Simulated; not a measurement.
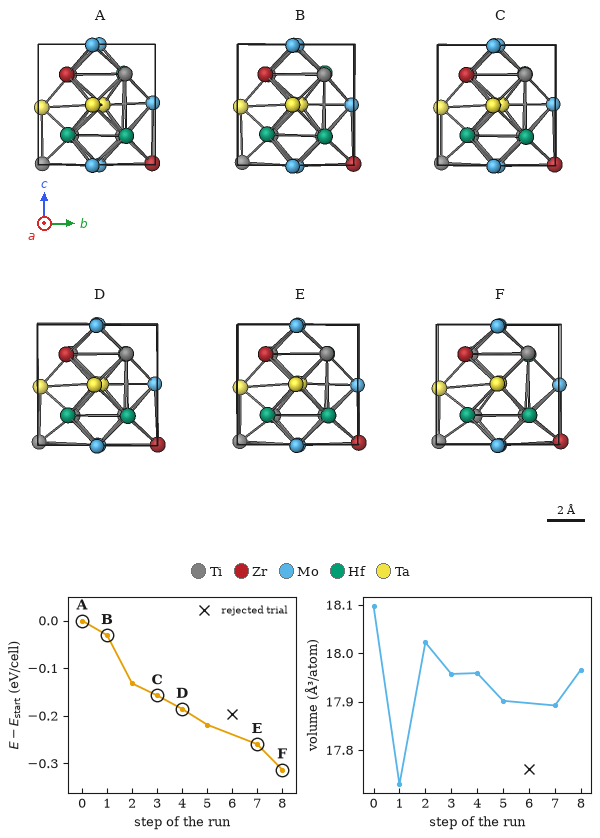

Frames of a relaxation of crystalline Hf$_{3}$Zr$_{2}$Ta$_{3}$Ti$_{5}$Mo$_{3}$ (a generated structure, set up in P1) (coarse preliminary run), marked on the history of the run. A ball-and-stick model of the cell of the calculation, seen along the a axis.

Case: elements placed on the bcc lattice with unlike neighbours, relaxed further on a centred mesh.

These are results of DFT PBEsol, scalar-relativistic, plane waves, PAW, not measurements. (plane-wave cutoff 420 eV; k-point mesh 3 × 3 × 3; occupations gaussian; smearing width 0.1 eV; no spin polarisation; cell and atoms relaxed; force threshold 0.04 eV/Å; at most 25 steps)

Q: Describe the path.

A: The run was cut off at its time limit before the relaxation converged, so the last structure is only a point on the way. A Ta atom moves most relative to the cell: 0.36 Å along [1 −3 1]. By element the largest moves are Ta 0.36 Å, Mo 0.26 Å, Zr 0.22 Å, Ti 0.21 Å, Hf 0.17 Å. The drawn cell changes as follows: a 6.778 → 6.447 Å (−4.9 %), b 6.440 → 6.765 Å (+5.1 %), c 6.643 → 6.591 Å (−0.8 %), β 88.4° → 89.1°, γ 87.6° → 89.8°; the volume changes by −0.7 %. Some distances before and after: Mo–Ti 2.760 → 3.368 Å, Mo–Ta 2.753 → 3.342 Å, Ta–Ta 2.813 → 3.343 Å, Hf–Ti 3.752 → 3.236 Å. The space group stays P1 (No. 1). The energy falls by 0.313 eV per cell of the calculation in 7 accepted moves (8 points after the start). The largest force component goes from 0.44 to 0.16 eV/Å. The pressure goes from −0.18 to −0.04 GPa. The line search rejected the trial step at point 6 of the run. From step 0 to 1: a Zr atom moves most (0.17 Å), volume −2.0 %, energy −30.7 meV per cell of the calculation. From step 1 to 3: a Zr atom moves most (0.11 Å), volume +1.3 %, energy −0.126 eV per cell of the calculation. From step 3 to 4: a Ti atom moves most (0.13 Å), energy −28.4 meV per cell of the calculation. From step 4 to 7: a Mo atom moves most (0.14 Å), volume −0.4 %, energy −74.0 meV per cell of the calculation. From step 7 to 8: a Ta atom moves most (0.10 Å), volume +0.4 %, energy −53.3 meV per cell of the calculation.

The PBEsol cell relaxation behind this (16 atoms in its input) was stopped at its time limit after 5.9 min of wall time on 4 threads of Arm Neoverse V1, with a peak memory of 1.5 GiB. Launch command: `dft run input.yaml --threads 4 --pin off --max-ram 9216MiB --backend cpu --events-out ev --progress --plain --runs-dir out`. The host was shared with other jobs. The program was a development build.
